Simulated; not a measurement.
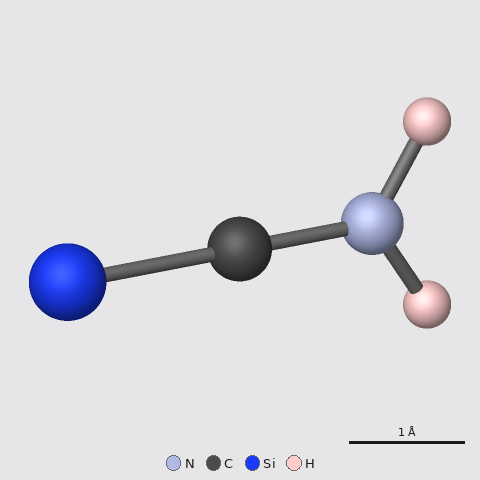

The picture shows a molecular structure as a ball-and-stick model.

State: neutral, doublet.

Count the atoms of each element.

Answer. CH₂NSi, 5 atoms: 1 carbon, 2 hydrogen, 1 nitrogen and 1 silicon.

Count the bonded pairs by element.

Answer. 2 N–H, 1 C–N, 1 C–Si. Sticks follow a distance rule.

The parts below concern this one geometry. Atoms keep their numbers from picture to picture. The computed structure is the end point of a PBE0-D4/def2-TZVP optimisation. No frequency run is at hand to confirm it as a minimum.

### Geometry

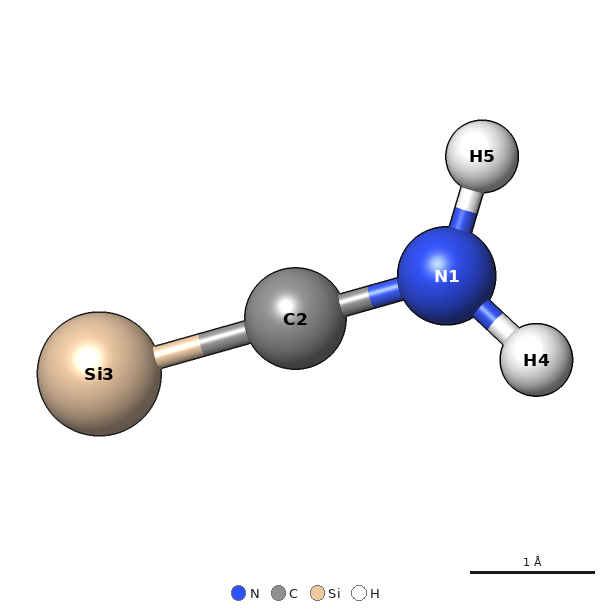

The atoms are numbered. No frequency run is at hand to confirm it as a minimum.

Describe the coordination of atom 2.

Answer. C2 has 2 neighbours (N1 at 1.30, Si3 at 1.69 Å); the arrangement is linear.

Describe the coordination of atom 1.

Answer. N1 has 3 neighbours (C2 at 1.30, H4 at 1.01, H5 at 1.01 Å); the arrangement is trigonal planar.

### Dipole moment

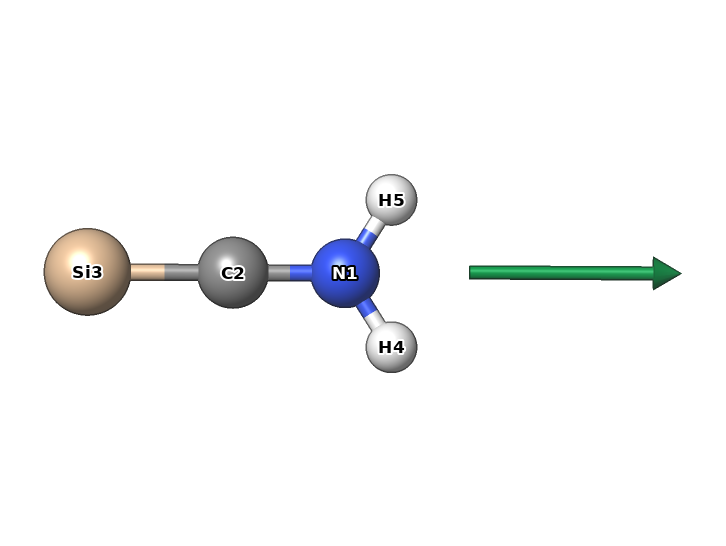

The arrow beside the molecule shows the direction of the dipole moment, from the negative to the positive end (its length means nothing). No frequency run is at hand to confirm it as a minimum. Level of theory: UKS PBE0-D4/def2-TZVP.

Estimate the dipole moment.

Answer. 3.63 D; it points from the side of Si3 to the side of H4, H5 (the outermost atoms at the two ends).

### Electronic properties

No frequency run is at hand to confirm it as a minimum. Level of theory: UKS PBE0-D4/def2-TZVPP.

Computed properties:

- HOMO energy (Kohn–Sham orbital): −5.60 eV
- ⟨S²⟩ of the determinant: 0.756

### Charges

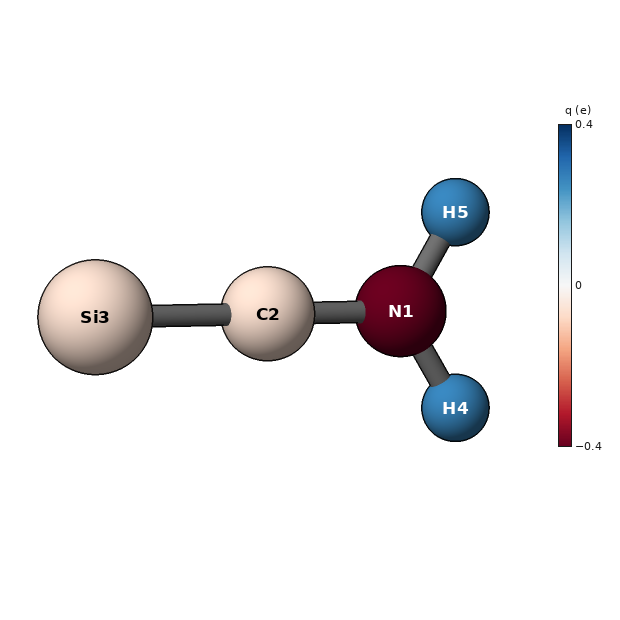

Atoms are coloured by their Mulliken charges. No frequency run is at hand to confirm it as a minimum. Level of theory: UKS PBE0-D4/def2-TZVP.

Which atom carries the highest charge (most positive or least negative)?

Answer. H4, H5 (0.26 e).

And the lowest?

Answer. N1 (−0.40 e).

Give the Mulliken charges atom by atom.

```csv
atom,value (e)
N1,−0.40
C2,−0.06
Si3,−0.07
H4,0.26
H5,0.26
```

Mulliken values depend strongly on the basis set and can even reverse the polarity of a bond.

Wall-clock times with 5 atoms in the input: PBE0-D4/def2-TZVPP, 2.5 s; PBE0-D4/def2-TZVP, 15 s. They ran on 2 threads of Arm Neoverse V1. Launch command: `dft run in.yaml --threads 2 --pin off --events-out ev --progress --plain --max-ram 4352MiB`. Each time covers all that its run computed. The hosts were shared with other jobs. The program was a development build.
